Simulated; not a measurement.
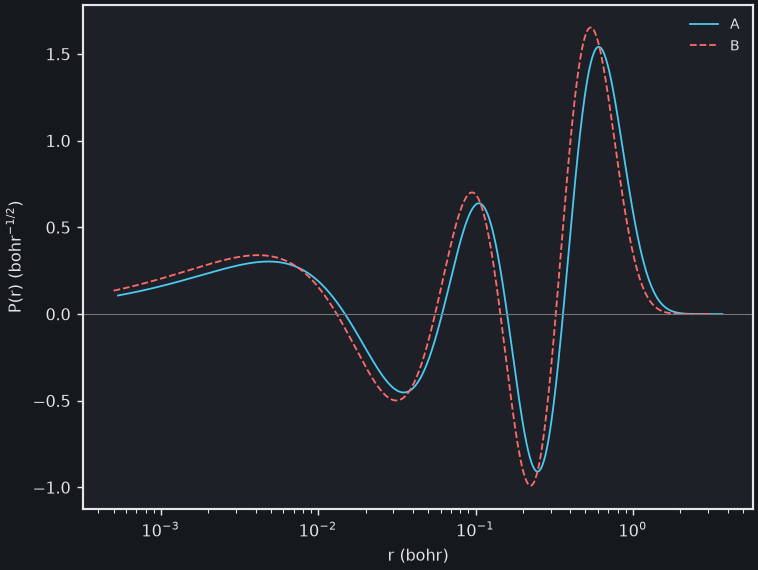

Two nuclei with the same 80 electrons, [Xe] 4f14 5d10 6s2, were computed: Fm²⁰⁺; Pu¹⁴⁺. The calculation used the in-house radial solver at this level: scalar-relativistic Kohn-Sham, r2SCAN, spin-polarised, spherical densities, finite nucleus.

The plot shows P(r) = r R(r) of the 5s up orbital in both runs (large components where relativistic).

Question: Assign A and B.

Answer: A is Pu¹⁴⁺ (⟨r⟩ = 0.635 bohr, eigenvalue −579.9 eV); B is Fm²⁰⁺ (⟨r⟩ = 0.558 bohr, eigenvalue −877.3 eV). The larger nuclear charge pulls the orbital in.

Cost: of two timed runs behind this, the shorter took 0.26 s of wall time and the longer 0.28 s, on one thread (processor not recorded).
